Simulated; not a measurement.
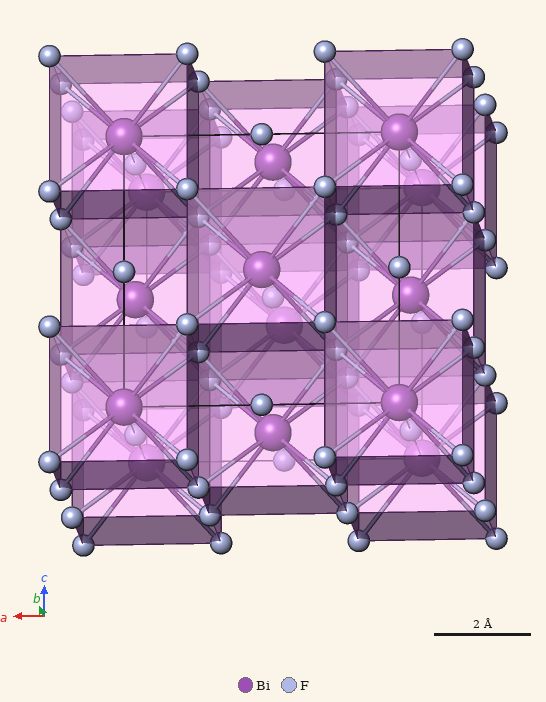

Fig. 1: The structure (polyhedral view of the cell 4 times as large as that of the calculation, set on its symmetry axes, seen at an oblique angle; polyhedra are completed across the faces of the cell). An atom can appear more than once, as a periodic image.

## BiF₃: single-point calculation

The run: single-point calculation of BiF₃ (Fm-3m, 4 atoms in the cell). Method and program: DFT, PBE, plane waves, norm-conserving potentials, spin-orbit coupling.

The structure was built on a prototype by a generator; it need not be a known phase.

**Input file**
```yaml
crystal:
  lattice:
    - [0.0, 2.893088027, 2.893088027]
    - [2.893088027, 0.0, 2.893088027]
    - [2.893088027, 2.893088027, 0.0]
  atoms:
    - { symbol: Bi, position: [0.0, 0.0, 0.0] }
    - { symbol: F, position: [0.5, 0.5, 0.5] }
    - { symbol: F, position: [0.25, 0.25, 0.25] }
    - { symbol: F, position: [0.75, 0.75, 0.75] }
basis:
  ecutwfc: 420
kpoints:
  mp_grid: { grid: [8, 8, 8] }
hamiltonian:
  xc: pbe
  pseudopotentials: { kind: nc }
scf:
  occupations: { method: gaussian, width: 0.02 }
  max_iter: 50
output:
  forces: true
  eigenvalues: true
  stress: true
magnetization:
  spin_polarized: true
  spin_orbit: true
```

Run as:
```bash
dft run input.yaml --threads 4 --pin off --max-ram 10240MiB --backend cpu --events-out ev --progress --plain --runs-dir out
```

**Log**
```
Error: 2 input errors — fix all and re-run
  1. inconsistent input (magnetization.spin_orbit, magnetization.noncollinear): true requires noncollinear: true — spin–orbit coupling acts on 2-spinor wavefunctions; set both flags
  2. inconsistent input (magnetization.spin_orbit, hamiltonian.pseudopotentials.kind): true requires a fully-relativistic hamiltonian.pseudopotentials.kind (nc_fr or paw_fr), or kind: all_electron without datasets and paw, which then solves Dirac's equation on LAPW. paw_fr resolves this project's PAW files (source: dft) by j as it reads them
```

**Outcome**

```tsv
quantity	value
outcome	refused by the program
space group (tolerance 0.01 Å)	Fm-3m (225)
hardware	4 threads of Arm Neoverse V2, 24 GiB of memory available, shared host
```

A setting was made wrong on purpose: spin-orbit coupling on scalar files (`magnetization` and `hamiltonian.pseudopotentials`). The program refused the input: “2 input errors — fix all and re-run 1. inconsistent input (magnetization.spin_orbit, magnetization.noncollinear): true requires noncollinear: true — spin–orbit coupling acts on 2-spinor wavefunctions; set both flags 2 …”

Timing: the run behind this (4 atoms in its input) lasted 0.02 s of wall time on 4 threads of Arm Neoverse V2. The machine was shared, so the time is rough. The program was a development build.
